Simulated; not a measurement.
Input

```
crystal:
  periodic: [false, false, false]
  atoms:
    - {symbol: Zr, position_ang: [-0.306641, 0.846727, -1.204286]}
    - {symbol: S, position_ang: [-0.799627, 0.739116, 1.169594]}
    - {symbol: C, position_ang: [0.234861, -0.788029, 1.321245]}
    - {symbol: H, position_ang: [-0.409351, -1.636719, 1.616105]}
    - {symbol: H, position_ang: [1.009919, -0.615925, 2.090560]}
    - {symbol: H, position_ang: [0.762137, -1.071110, 0.382346]}
    - {symbol: F, position_ang: [1.594255, 0.932578, -1.418559]}
    - {symbol: F, position_ang: [-1.177949, 2.374405, -1.943971]}
    - {symbol: F, position_ang: [-0.907615, -0.781043, -2.013045]}
basis:
  gaussian: {orbitals: def2-TZVP, initial_orbitals: start.molden}
hamiltonian: {xc: pbe0, dispersion: d4}
scf: {omitted_lower_state_checks: [starts]}
output: {orbitals: {seedname: orbitals}}
```

Command:

```sh
dft run in.yaml --threads 4 --pin off --events-out ev --progress --plain --max-ram 8704MiB
```

Geometry: PBE-D4/def2-SVP; core potentials replace the inner electrons of Zr.

All numbers below come from RKS PBE0-D4/def2-TZVP.

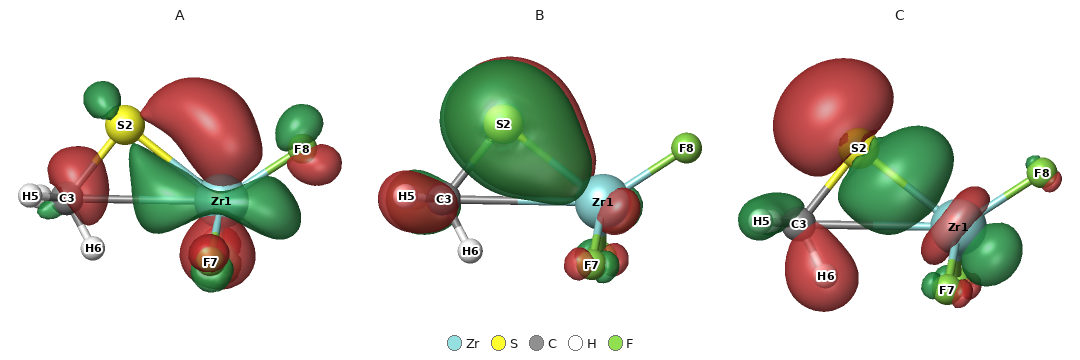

CH$_{3}$F$_{3}$SZr (Zr(SMe)F3). Three frontier orbitals at ±0.1 Å⁻³ᐟ² (green and red are the two phases), in no order.

> Which picture is the HOMO−1, the HOMO and the LUMO?

C is the HOMO−1 (−8.60 eV). It lies mainly on S2 (about 65 %), Zr1 (about 20 %) and C3 (about 5 %). B is the HOMO (−7.67 eV). It lies mainly on S2 (about 75 %), Zr1 (about 10 %) and C3 (about 5 %); largely a lone pair of S2. A is the LUMO (−1.83 eV). Its weight (Hirshfeld) is mainly on Zr1 (about 65 %), S2 (about 10 %), F8 (about 10 %) and C3 (about 5 %).

> What is the HOMO–LUMO gap?

5.84 eV between the orbital energies.

A run of the PBE0-D4/def2-TZVP single point behind this (9 atoms in its input) took 3.8 s (wall time) on 4 threads of Arm Neoverse V1. The host was shared, so the time is rough. The program was a development build.
